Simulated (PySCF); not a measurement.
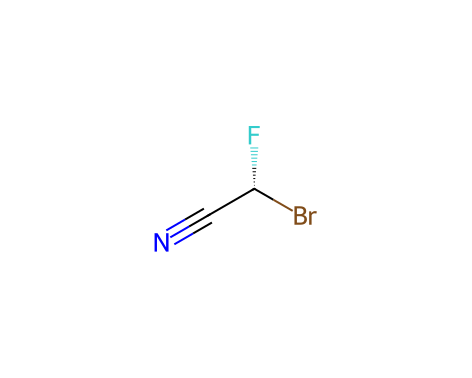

Figure made from data computed with PySCF.

> Transcribe the drawing into SMILES.

N#C[C@H](F)Br

> What is the molecular formula?

C2HBrFN.

> An optimisation with PBE0-D3(BJ)/def2-SVP gave a structure of which point group?

C1.

The PBE0-D3(BJ)/def2-SVP geometry optimisation behind this (6 atoms in its input) needed 33 s (wall time) on one thread (processor not recorded).
